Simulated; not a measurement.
# KZnSe6: from a guess to a relaxed structure

The task: take a trial cell of KZnSe6 to zero force and stress.

Program: an electronic-structure code. Level of theory: DFT PBE, scalar-relativistic, plane waves, PAW. These are calculated values, not measurements.

**1. The starting structure**

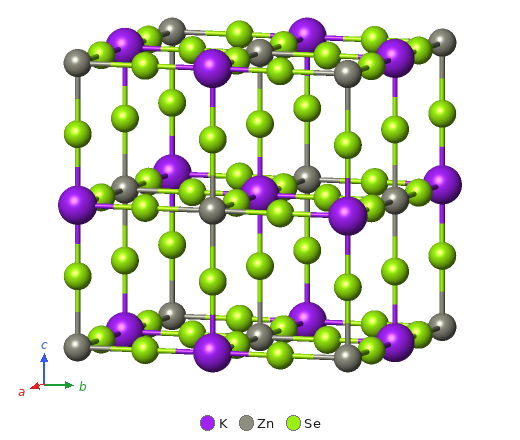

The starting structure, seen slightly off an axis (potassium purple, zinc grey, selenium green). Atoms on the faces are drawn again on the opposite ones. The cell drawn here is the conventional one.

Coordinates:

```
CELL_PARAMETERS angstrom
0.00000 5.45930 5.45930
5.45930 0.00000 5.45930
5.45930 5.45930 0.00000
ATOMIC_POSITIONS crystal
K 0.50000 0.50000 0.50000
Zn 0.00000 0.00000 0.00000
Se 0.75000 0.25000 0.25000
Se 0.25000 0.75000 0.75000
Se 0.25000 0.75000 0.25000
Se 0.75000 0.25000 0.75000
Se 0.25000 0.25000 0.75000
Se 0.75000 0.75000 0.25000
```

A structure generator made this guess: ordered mixture on the cation sites of rhenium trioxide (Fm-3m, No. 225). Its size is a rough estimate.

**2. The guess as it stands, on a coarse mesh**

The input, input.yaml:

```yaml
crystal:
  lattice:
    - [0.0, 5.45930455, 5.45930455]
    - [5.45930455, 0.0, 5.45930455]
    - [5.45930455, 5.45930455, 0.0]
  atoms:
    - { symbol: K, position: [0.5, 0.5, 0.5] }
    - { symbol: Zn, position: [0.0, 0.0, 0.0] }
    - { symbol: Se, position: [0.75, 0.25, 0.25] }
    - { symbol: Se, position: [0.25, 0.75, 0.75] }
    - { symbol: Se, position: [0.25, 0.75, 0.25] }
    - { symbol: Se, position: [0.75, 0.25, 0.75] }
    - { symbol: Se, position: [0.25, 0.25, 0.75] }
    - { symbol: Se, position: [0.75, 0.75, 0.25] }
basis:
  ecutwfc: 420
kpoints:
  mp_grid: { grid: [4, 4, 4] }
hamiltonian:
  xc: pbe
scf:
  occupations: { method: gaussian, width: 0.1 }
  lower_state_search: "off"
output:
  forces: true
  stress: true
  eigenvalues: true
```

Started as:

```console
$ dft run input.yaml --threads 1 --pin off --max-ram 2048MiB --backend cpu --events-out ev --progress --plain --runs-dir out
```

What it wrote, shortened:

```text
Warning: RAYON_NUM_THREADS=1 ignored (pool sized by the plan → 1); use --threads N
[...]
Pseudopotentials: kind: paw
Pseudopotential: K, paw, valence charge 9, recommended cutoff 420 eV (normal), K.paw
Pseudopotential: Zn, paw, valence charge 12, recommended cutoff 420 eV (normal), Zn.paw
Pseudopotential: Se, paw, valence charge 16, recommended cutoff 420 eV (normal), Se.paw
Functional definition: PBE
[...]
Crystal: 8 atoms, lattice volume = 325.418 Å³
Basis set: ecut = 420 eV, 6375 PW (Γ), exchange–correlation on 108×108×108 points (8 copies of the dense FFT grid, shifted against one another)
Bands: 71, of which v1, the nominal top of the filled ones, is band 59 counted from 1 (58 counted from 0)
[...]
Entropy (-TS):   -0.104653 eV (-13.082 meV/atom)
Fermi energy:    1.429312 eV
[...]
--- Forces (eV/Å), atoms counted from 1 ---
  atom   1  K      0.00000000     0.00000000    -0.00000000
  atom   2  Zn     0.00000000    -0.00000000    -0.00000000
  atom   3  Se    -1.58009187    -0.00000000     0.00000000
  atom   4  Se     1.58009187     0.00000000     0.00000000
  atom   5  Se     0.00000000    -1.58009187    -0.00000000
  atom   6  Se    -0.00000000     1.58009187     0.00000000
  atom   7  Se    -0.00000000     0.00000000    -1.58009187
  atom   8  Se     0.00000000    -0.00000000     1.58009187
[...]
--- Stress (GPa, compression-positive) ---
       -1.264571       0.000000       0.000000
       -0.000000      -1.264571      -0.000000
       -0.000000       0.000000      -1.264571
  P = ⅓ Tr σ = -1.2646 GPa (-12.646 kbar)
--- Band table (eV; the first three rows and the last of 8) ---
[...]
```

It took 24 s on 1 thread of Arm Neoverse N1, shared host; peak memory 0.6 GiB.

From the probe: pressure -1.3 GPa, largest force 1.58 eV/Å, gap on this mesh none (metal). A cheap, loose relaxation comes first.

[end of part 1 of 3]
